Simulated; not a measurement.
# The black phosphorene bilayer (AB) between two gates, part 2 of 3

Aim: screening and gap of the neutral black phosphorene bilayer (AB) between oppositely charged gates.

Plane-wave DFT, PBE-D3(BJ), built-in PAW (set soft_1); PAW set soft_1 (the session's first sound run).

So far. Step 2 (Relaxing the slab): The lattice constant a goes from 4.620 to 4.318 Å.

### Step 3. Gated layer, displacement field 0

The slab is cut off from its images along the normal. Two sheets of opposite charge stand for the gates, so the stack stays neutral in a displacement field; barriers ahead of the sheets keep electrons from leaking to them. The uncharged case sets the zero.

The cell differs from the one that the last finished run ended in (c 46.380 → 44.938 Å).

The input, input.yaml:

```yaml
crystal:
  lattice:
    - [4.3183488086, 0.0, 0.0]
    - [0.0, 3.3065450884, 0.0]
    - [0.0, 0.0, 44.9381303906]
  atoms:
    - { symbol: P, position: [0.0793380421, 0.0, 0.4194656038] }
    - { symbol: P, position: [0.4227717955, 0.5, 0.4194772055] }
    - { symbol: P, position: [0.9234830265, 0.0, 0.4671990795] }
    - { symbol: P, position: [0.578573049, 0.5, 0.4672128968] }
    - { symbol: P, position: [0.0765169735, 0.5, 0.5328009205] }
    - { symbol: P, position: [0.421426951, 0.0, 0.5327871032] }
    - { symbol: P, position: [0.9206619579, 0.5, 0.5805343962] }
    - { symbol: P, position: [0.5772282045, 0.0, 0.5805227945] }
  periodic: [true, true, false]
  symmetry: { detect: true }
kpoints:
  mp_grid: { grid: [16, 22, 1] }
  band_path:
    path:
      - [0, 0, 0]
      - [0.5, 0, 0]
      - [0.5, 0.5, 0]
      - [0, 0, 0]
      - [0, 0.5, 0]
      - [0.5, 0.5, 0]
    npoints: 16
hamiltonian:
  xc: pbe
  dispersion: d3bj
  pseudopotentials: { kind: paw, paw: { folder: soft_1 } }
scf:
  occupations: { method: fermi_dirac, width: 0.02585 }
  convergence: { dr2_threshold: 1.0e-10 }
output:
  forces: true
  eigenvalues: true
  dos: { projected: true, e_range: [-3, 3], de: 0.01 }
  write_potential: true
  write_density: true
  volumetric_format: npy
  elf: true
external_charges:
  - { charge: 0, barrier: 10, axis: 3, height: 29.588, sigma: 0.25 }
  - { charge: 0, barrier: 10, axis: 3, height: 15.35, sigma: 0.25 }
```

The run is started by

```sh
> dft run input.yaml --threads 4 --pin off --max-ram 8192MiB --backend cpu --events-out ev --progress --plain --runs-dir out
```

Numbers of over 12 decimals in the logs are rounded to 6 here.

What it wrote:

```text
[...]
Crystal: 8 atoms, lattice volume = 641.663 Å³
Basis set: ecut = 420 eV, 12555 PW (Γ), exchange–correlation on 60×48×640 points (8 copies of the dense FFT grid, shifted against one another)
Bands: 28, of which v1, the nominal top of the filled ones, is band 20 counted from 1 (19 counted from 0)
Symmetry: 4 space group operations
[...]
k-points: 108 of 352
[...]
SCF iter   1: F=—  HF=-6048.094809 eV  |F-HF|=—  |Δ(HF+E_count)|=         —  Δρ=1.90e-2  dr2=1.63e0  ethr=3.10e-3  ⟨swp⟩=18.2  Hψ=34968  notcnv=0  defer=1
[...]
SCF iter  12: F=-6047.735154 eV  HF=-6047.735154 eV  |F-HF|=8.00e-11  |Δ(HF+E_count)|=  7.09e-11  Δρ=8.87e-8  dr2=9.17e-11  ethr=1.00e-12  ⟨swp⟩=24.7  Hψ=37756  notcnv=0
SCF 1 converged in 12 iterations: F = -6047.735154 eV  dr2 = 9.17e-11
[...]
NSCF: frozen V_eff on 81 k-points
SCF converged after 12 iterations
Free energy (F): -6047.735154 eV
[...]
Internal energy: -6047.734866 eV  (E = F + TS)
E sigma→0 (E₀):  -6047.735010 eV
Entropy (-TS):   -0.000288 eV (-0.036 meV/atom)
Fermi energy:    -4.316653 eV
[...]
--- Forces (eV/Å), atoms and charges each counted from 1 ---
  atom   1  P      0.00026137     0.00000000     0.00235883
  atom   2  P     -0.00048606     0.00000000     0.00263356
  atom   3  P     -0.00340222     0.00000000     0.00172009
  atom   4  P      0.00298656     0.00000000     0.00199232
  atom   5  P      0.00340222     0.00000000    -0.00172009
  atom   6  P     -0.00298656     0.00000000    -0.00199232
  atom   7  P     -0.00026137     0.00000000    -0.00235883
  atom   8  P      0.00048606     0.00000000    -0.00263356
  external charge   1     0.00000000     0.00000000     0.01155912
  external charge   2     0.00000000     0.00000000    -0.01155346
  max |Σ_I F_I| component, the external charges' with the atoms': 5.65e-6 eV/Å
--- Band table (eV; the first three rows and the last of 108) ---
  k-point 0: bands = [... 16 lower, -6.6675, -6.6236, -5.3580, -4.3672, -4.2652, -3.5969, -3.5746, -3.2839, ... 4 higher]
  k-point 1: bands = [... 16 lower, -6.7921, -6.6515, -5.3350, -4.3840, -4.2428, -3.5550, -3.3797, -3.0794, ... 4 higher]
  k-point 2: bands = [... 16 lower, -7.0948, -6.6052, -5.3038, -4.4586, -4.1764, -3.4990, -2.7895, -2.5177, ... 4 higher]
  k-point 107: bands = [... 16 lower, -6.4344, -6.4344, -6.4264, -6.4264, -2.4471, -2.4471, -2.4377, -2.4377, ... 4 higher]
```

Elapsed: 2 min, on 4 threads of Arm Neoverse V1, shared host; peak memory 2.1 GiB; 8 min of CPU time.

In the SCF lines HF is the Harris–Foulkes energy and dr2 the Hartree energy of the density residual, in eV; the loop may stop once dr2 is under the threshold and the program's other checks hold. Hψ counts applications of the Hamiltonian.

Numbers from this step:

```yaml
energy_at_zero_smearing: -6047.7350 eV
gap_along_the_path: 0.1020 eV
smallest_direct_gap_along_the_path: 0.1020 eV
gap_the_smaller_of_path_and_mesh: 0.1020 eV
potential_beyond_the_upper_barrier_and_gate_less_the_barrier_from_the_fermi_level: 4.317 eV
```

Running mean over a fixed 2.7 Å (it still follows the layers) of the planar mean; beyond a gate it holds the 10 eV model barrier. Table of electron's electrostatic potential energy less the Fermi level by z:

```
z (Å)  electron's electrostatic potential energy less the Fermi level (eV)
    5                                                                 14.3
   10                                                                 14.3
   15                                                                 10.6
   20                                                                -8.89
   25                                                                -8.94
   30                                                                 10.9
   35                                                                 14.3
   40                                                                 14.3
```

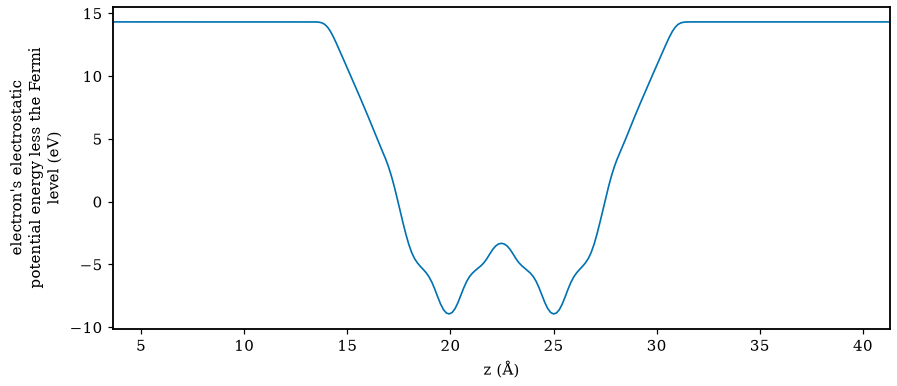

Electron's electrostatic potential energy less the Fermi level against z.

The density of states has structure finer than the step of the table below, so its rows give means over 0.25 eV, whole bins alone (the curve runs from -3 to 1.26 eV). Peaks (eV: height): -2.800: 4.68, -2.250: 5.78, -1.980: 6.82, -1.800: 5.58, -1.480: 5.97, -1.060: 3.19, 1.210: 4.54.

Density of states against energy, zero at the Fermi level of the run, which the smearing sets inside the gap; means over each step:

```
energy (eV)  density of states (states/eV a cell)
      -2.75                                  3.92
      -2.50                                  4.04
      -2.25                                  4.99
      -2.00                                  5.58
      -1.75                                  4.80
      -1.50                                  4.23
      -1.25                                  2.10
      -1.00                                  2.00
      -0.75                                  1.12
      -0.50                                 0.364
      -0.25                                 0.256
       0.00                                0.0649
       0.25                                 0.668
       0.50                                  2.23
       0.75                                  3.34
       1.00                                  3.55
```

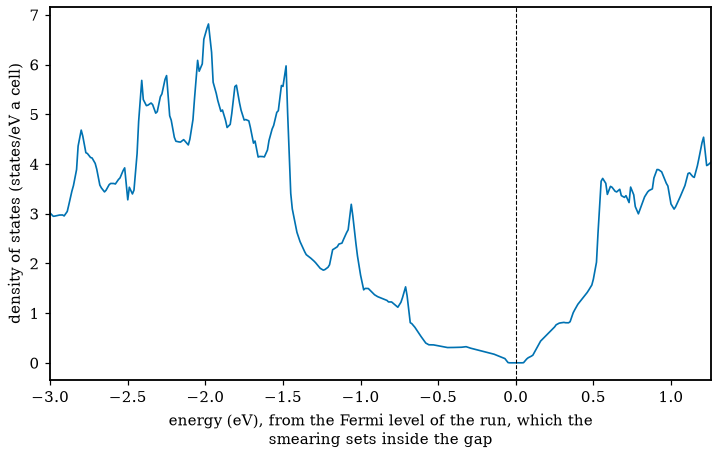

Density of states, plotted against energy.

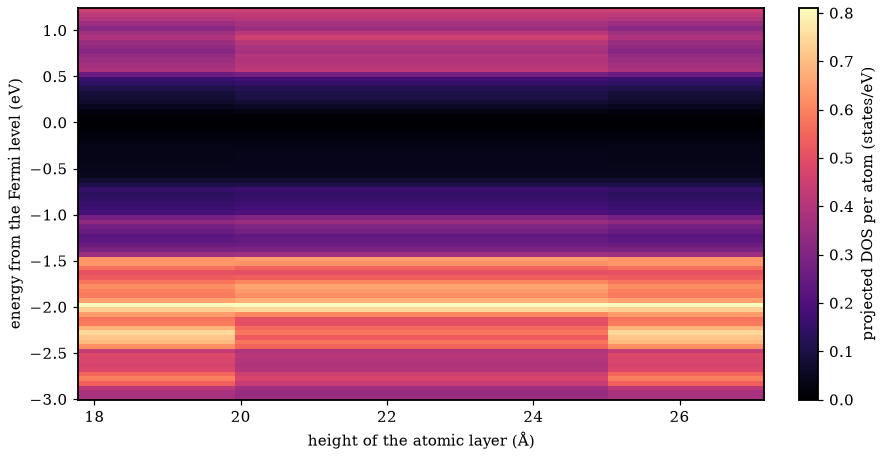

Projected DOS per atom over height of the atomic layer and energy from the Fermi level. Layers: P2 P2 P2 P2 from below.

The electronic bands at the labelled points (eV, zero at the Fermi level of the run, which the smearing sets inside the gap):

```
point  band 17  band 18  band 19  band 20  band 21  band 22  band 23  band 24
    Γ    -2.35    -2.31    -1.04    -0.05     0.05     0.72     0.74     1.03
    X    -1.50    -1.50    -1.24    -1.24     1.42     1.43     1.48     1.48
    S    -2.12    -2.12    -2.11    -2.11     1.87     1.87     1.88     1.88
    Γ    -2.35    -2.31    -1.04    -0.05     0.05     0.72     0.74     1.03
    Y    -2.85    -2.85    -2.47    -2.47     0.70     0.70     0.78     0.78
    S    -2.12    -2.12    -2.11    -2.11     1.87     1.87     1.88     1.88
```

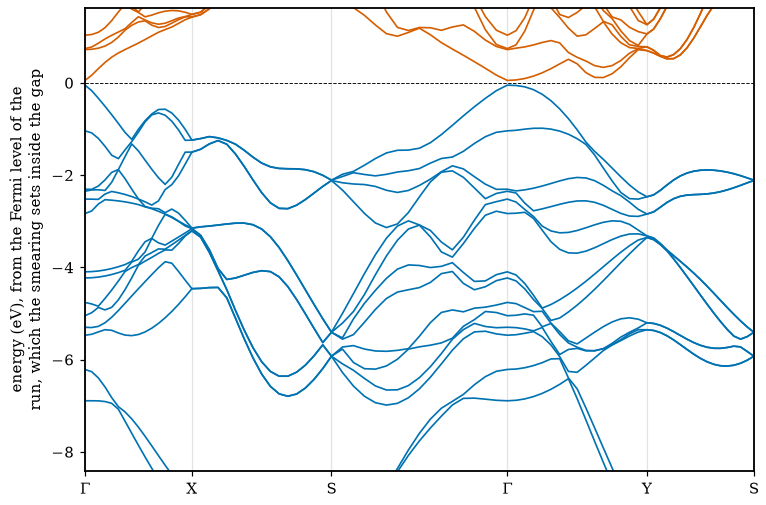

Electronic bands along the path; lines of filled and empty bands in two colours.

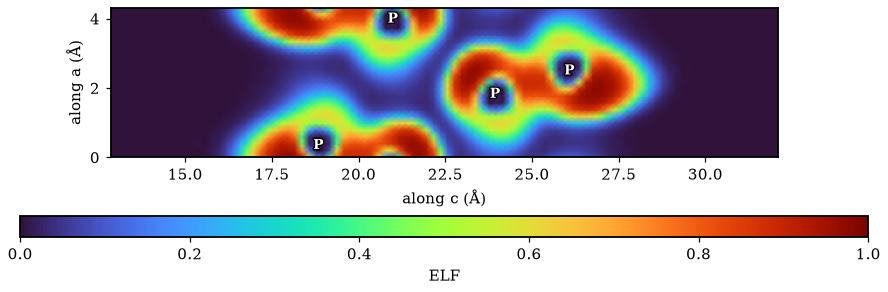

ELF in the ca plane at fractional y = 0.000, with atoms of P within 0.2 Å of it. It is the smooth field of the valence electrons, not physical close to the nuclei. The far vacuum is left out of the map.

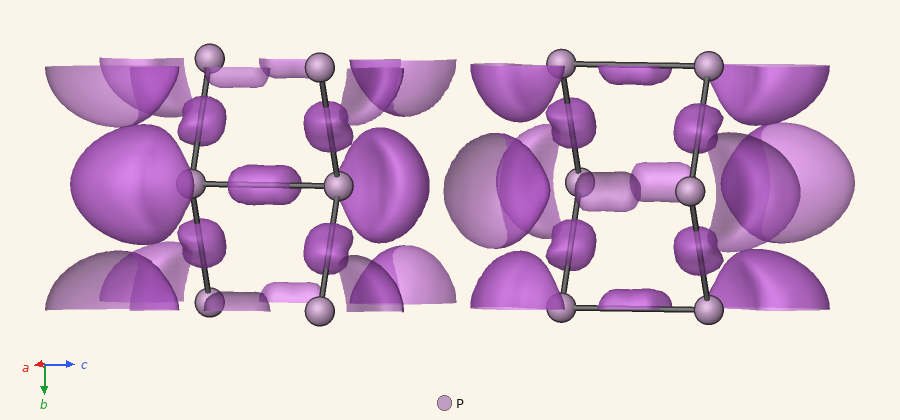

Surface of ELF = 0.85.

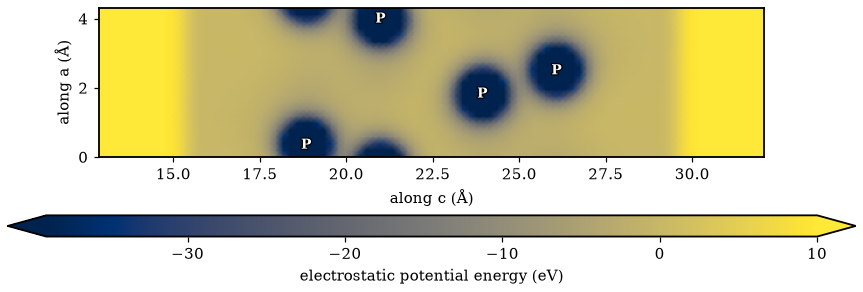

Electrostatic potential energy in the ca plane at fractional y = 0.000, with atoms of P within 0.2 Å of it. With pseudopotentials it is smooth inside the atoms' cores, unlike the true potential. The far vacuum is left out of the map.

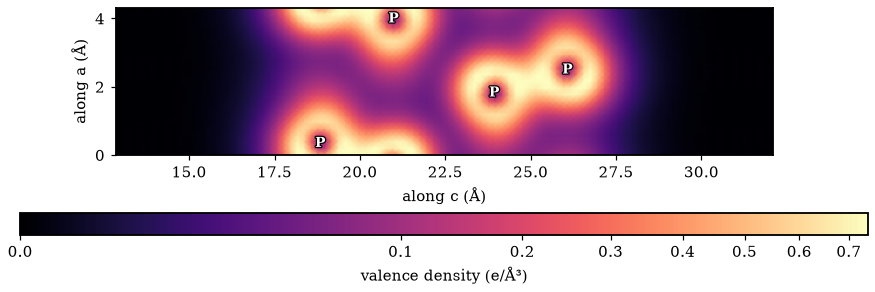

Valence density in the ca plane at fractional y = 0.000, with atoms of P within 0.2 Å of it. It is the smooth field of the valence electrons, not physical close to the nuclei. The colour scale is stretched toward low values. The far vacuum is left out of the map.

The gap, the smaller of path and mesh, is 0.102 eV.

### Step 4. Gated layer, displacement field 0.905 V/nm

Edit input.yaml of step 3 so:

```diff
@@ -37,3 +37,2 @@
   eigenvalues: true
-  dos: { projected: true, e_range: [-3, 3], de: 0.01 }
   write_potential: true
@@ -41,5 +40,6 @@
   volumetric_format: npy
-  elf: true
 external_charges:
   - { charge: 0, barrier: 10, axis: 3, height: 29.588, sigma: 0.25 }
+  - { charge: -0.007139, axis: 3, height: 31.088, sigma: 0.5 }
   - { charge: 0, barrier: 10, axis: 3, height: 15.35, sigma: 0.25 }
+  - { charge: 0.007139, axis: 3, height: 13.85, sigma: 0.5 }
```

What it wrote:

```text
[...]
Crystal: 8 atoms, lattice volume = 641.663 Å³
Basis set: ecut = 420 eV, 12555 PW (Γ), exchange–correlation on 60×48×640 points (8 copies of the dense FFT grid, shifted against one another)
Bands: 28, of which v1, the nominal top of the filled ones, is band 20 counted from 1 (19 counted from 0)
Symmetry: 2 space group operations
k-points: 108 of 352 (time reversal used)
[...]
SCF iter   1: F=—  HF=-6048.092373 eV  |F-HF|=—  |Δ(HF+E_count)|=         —  Δρ=1.90e-2  dr2=1.63e0  ethr=3.10e-3  ⟨swp⟩=18.2  Hψ=35326  notcnv=0
[...]
SCF iter  13: F=-6047.732764 eV  HF=-6047.732764 eV  |F-HF|=4.46e-11  |Δ(HF+E_count)|=  6.37e-11  Δρ=6.75e-8  dr2=6.55e-11  ethr=1.00e-12  ⟨swp⟩=24.9  Hψ=36722  notcnv=0
SCF 1 converged in 13 iterations: F = -6047.732764 eV  dr2 = 6.55e-11
[...]
SCF converged after 13 iterations
Free energy (F): -6047.732764 eV
[...]
Internal energy: -6047.732471 eV  (E = F + TS)
E sigma→0 (E₀):  -6047.732617 eV
Entropy (-TS):   -0.000293 eV (-0.037 meV/atom)
Fermi energy:    -4.317298 eV
[...]
--- Forces (eV/Å), atoms and charges each counted from 1 ---
  atom   1  P      0.00255988     0.00000000     0.00045472
  atom   2  P     -0.00281330     0.00000000     0.00088029
  atom   3  P     -0.00261225     0.00000000     0.00372868
  atom   4  P      0.00222655     0.00000000     0.00411614
  atom   5  P      0.00420924     0.00000000    -0.00007795
  atom   6  P     -0.00376301     0.00000000    -0.00023368
  atom   7  P      0.00195386     0.00000000    -0.00377596
  atom   8  P     -0.00176092     0.00000000    -0.00390018
  external charge   1     0.00000000     0.00000000     0.01097895
  external charge   2     0.00000000     0.00000000    -0.00032316
  external charge   3     0.00000000     0.00000000    -0.01216994
  external charge   4     0.00000000     0.00000000     0.00032267
  max |Σ_I F_I| component, the external charges' with the atoms': 5.84e-7 eV/Å
--- Band table (eV; the first three rows and the last of 108) ---
  k-point 0: bands = [... 16 lower, -6.6672, -6.6222, -5.3589, -4.3672, -4.2664, -3.5986, -3.5743, -3.2833, ... 4 higher]
  k-point 1: bands = [... 16 lower, -6.7903, -6.6512, -5.3359, -4.3840, -4.2441, -3.5547, -3.3814, -3.0787, ... 4 higher]
  k-point 2: bands = [... 16 lower, -7.0960, -6.6049, -5.3048, -4.4585, -4.1777, -3.4987, -2.7913, -2.5169, ... 4 higher]
  k-point 107: bands = [... 16 lower, -6.4522, -6.4513, -6.4104, -6.4095, -2.4661, -2.4621, -2.4236, -2.4196, ... 4 higher]
```

The job ended after 2 min (4 threads; peak memory 1.8 GiB).

This step gave:

```
energy at zero smearing                                                             : -6047.7326 eV
gap along the path                                                                  : 0.1008 eV
smallest direct gap along the path                                                  : 0.1008 eV
gap, the smaller of path and mesh                                                   : 0.1008 eV
potential beyond the upper barrier and gate, less the barrier, from the Fermi level : 4.678 eV
```

Electronic bands along the path, in eV, zero at the Fermi level of the run, which the smearing sets inside the gap:

```
point  band 17  band 18  band 19  band 20  band 21  band 22  band 23  band 24
    Γ    -2.35    -2.30    -1.04    -0.05     0.05     0.72     0.74     1.03
    X    -1.51    -1.49    -1.24    -1.24     1.41     1.44     1.46     1.51
    S    -2.13    -2.13    -2.09    -2.09     1.85     1.86     1.89     1.90
    Γ    -2.35    -2.30    -1.04    -0.05     0.05     0.72     0.74     1.03
    Y    -2.85    -2.85    -2.47    -2.47     0.70     0.70     0.78     0.78
    S    -2.13    -2.13    -2.09    -2.09     1.85     1.86     1.89     1.90
```

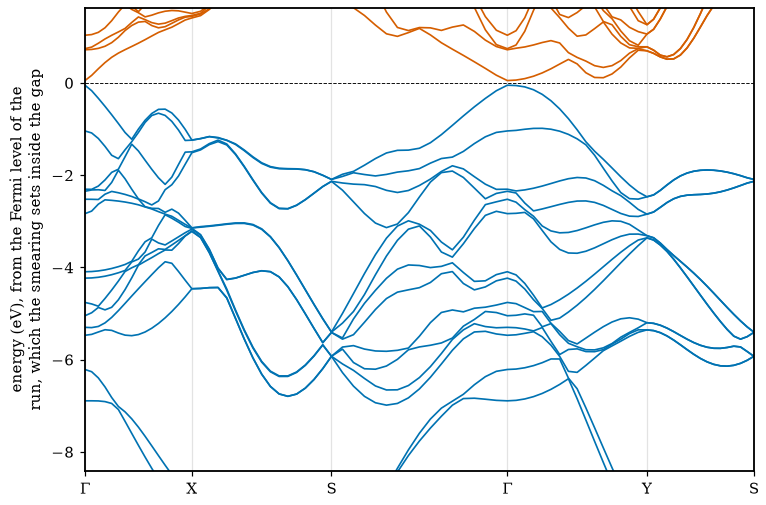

Electronic bands along the path; lines of filled and empty bands in two colours.

The gap, the smaller of path and mesh, is 0.101 eV.

### Step 5. Gated layer, displacement field 1.81 V/nm

Edit input.yaml of step 4 so:

```diff
@@ -42,4 +42,4 @@
   - { charge: 0, barrier: 10, axis: 3, height: 29.588, sigma: 0.25 }
-  - { charge: -0.007139, axis: 3, height: 31.088, sigma: 0.5 }
+  - { charge: -0.014279, axis: 3, height: 31.088, sigma: 0.5 }
   - { charge: 0, barrier: 10, axis: 3, height: 15.35, sigma: 0.25 }
-  - { charge: 0.007139, axis: 3, height: 13.85, sigma: 0.5 }
+  - { charge: 0.014279, axis: 3, height: 13.85, sigma: 0.5 }
```

What it wrote:

```text
[...]
Crystal: 8 atoms, lattice volume = 641.663 Å³
Basis set: ecut = 420 eV, 12555 PW (Γ), exchange–correlation on 60×48×640 points (8 copies of the dense FFT grid, shifted against one another)
Bands: 28, of which v1, the nominal top of the filled ones, is band 20 counted from 1 (19 counted from 0)
Symmetry: 2 space group operations
k-points: 108 of 352 (time reversal used)
[...]
--- Band table (eV; the first three rows and the last of 108) ---
  k-point 0: bands = [... 16 lower, -6.6665, -6.6183, -5.3615, -4.3672, -4.2702, -3.6034, -3.5735, -3.2814, ... 4 higher]
  k-point 1: bands = [... 16 lower, -6.7854, -6.6505, -5.3386, -4.3840, -4.2479, -3.5539, -3.3864, -3.0766, ... 4 higher]
  k-point 2: bands = [... 16 lower, -7.0996, -6.6042, -5.3076, -4.4584, -4.1815, -3.4979, -2.7967, -2.5145, ... 4 higher]
  k-point 107: bands = [... 16 lower, -6.4738, -6.4729, -6.3915, -6.3905, -2.4882, -2.4841, -2.4046, -2.4005, ... 4 higher]
[key lines of the parts left out:]
SCF converged after 16 iterations
Free energy (F): -6047.725592 eV
Fermi energy:    -4.319264 eV
```

Elapsed: 2.2 min, on 4 threads; peak memory 1.8 GiB; 8.7 min of CPU time.

The gap, the smaller of path and mesh, is 0.097 eV.

### Step 6. Gated layer, displacement field 2.71 V/nm

Edit input.yaml of step 5 so:

```diff
@@ -42,4 +42,4 @@
   - { charge: 0, barrier: 10, axis: 3, height: 29.588, sigma: 0.25 }
-  - { charge: -0.014279, axis: 3, height: 31.088, sigma: 0.5 }
+  - { charge: -0.021418, axis: 3, height: 31.088, sigma: 0.5 }
   - { charge: 0, barrier: 10, axis: 3, height: 15.35, sigma: 0.25 }
-  - { charge: 0.014279, axis: 3, height: 13.85, sigma: 0.5 }
+  - { charge: 0.021418, axis: 3, height: 13.85, sigma: 0.5 }
```

What it wrote:

```text
[...]
Crystal: 8 atoms, lattice volume = 641.663 Å³
Basis set: ecut = 420 eV, 12555 PW (Γ), exchange–correlation on 60×48×640 points (8 copies of the dense FFT grid, shifted against one another)
Bands: 28, of which v1, the nominal top of the filled ones, is band 20 counted from 1 (19 counted from 0)
Symmetry: 2 space group operations
k-points: 108 of 352 (time reversal used)
[...]
--- Band table (eV; the first three rows and the last of 108) ---
  k-point 0: bands = [... 16 lower, -6.6653, -6.6123, -5.3660, -4.3673, -4.2764, -3.6114, -3.5723, -3.2784, ... 4 higher]
  k-point 1: bands = [... 16 lower, -6.7782, -6.6493, -5.3431, -4.3840, -4.2541, -3.5527, -3.3946, -3.0735, ... 4 higher]
  k-point 2: bands = [... 16 lower, -7.1056, -6.6031, -5.3123, -4.4581, -4.1878, -3.4967, -2.8053, -2.5107, ... 4 higher]
  k-point 107: bands = [... 16 lower, -6.4964, -6.4955, -6.3735, -6.3725, -2.5113, -2.5073, -2.3865, -2.3825, ... 4 higher]
[key lines of the parts left out:]
SCF converged after 16 iterations
Free energy (F): -6047.713643 eV
Fermi energy:    -4.322546 eV
```

Elapsed: 2.2 min, on 4 threads; peak memory 1.8 GiB.

Electronic bands along the path, in eV, zero at the Fermi level of the run, which the smearing sets inside the gap:

```
point  band 17  band 18  band 19  band 20  band 21  band 22  band 23  band 24
    Γ    -2.34    -2.29    -1.04    -0.04     0.05     0.71     0.75     1.04
    X    -1.54    -1.48    -1.23    -1.23     1.37     1.42     1.48     1.55
    S    -2.17    -2.17    -2.05    -2.05     1.81     1.82     1.94     1.94
    Γ    -2.34    -2.29    -1.04    -0.04     0.05     0.71     0.75     1.04
    Y    -2.85    -2.85    -2.46    -2.46     0.68     0.68     0.80     0.80
    S    -2.17    -2.17    -2.05    -2.05     1.81     1.82     1.94     1.94
```

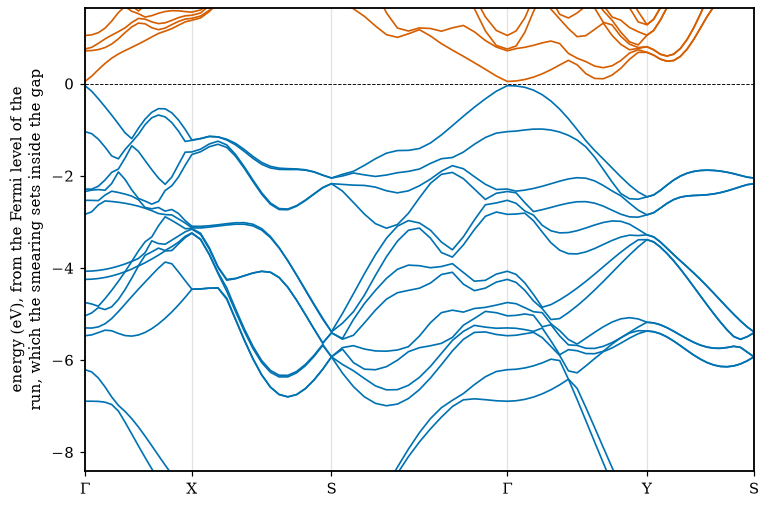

Electronic bands along the path; lines of filled and empty bands in two colours.

The gap, the smaller of path and mesh, is 0.091 eV.

[end of part 2 of 3]

[Logs are printed without paths, hosts, clocks, repeated set-up lines and the standing remarks that a program may print on its own settings, such as how far it seeks lower states.]

[Hosts, paths, dates, database ids (printed as entryN), source tags and the programs' standing remarks are cut or masked in the printed files.]

[Maps of the electrostatic potential energy from the program leave out the sawtooth potential of an applied field or a dipole correction, so their vacuum need not be flat; planar profiles and work functions include it.]
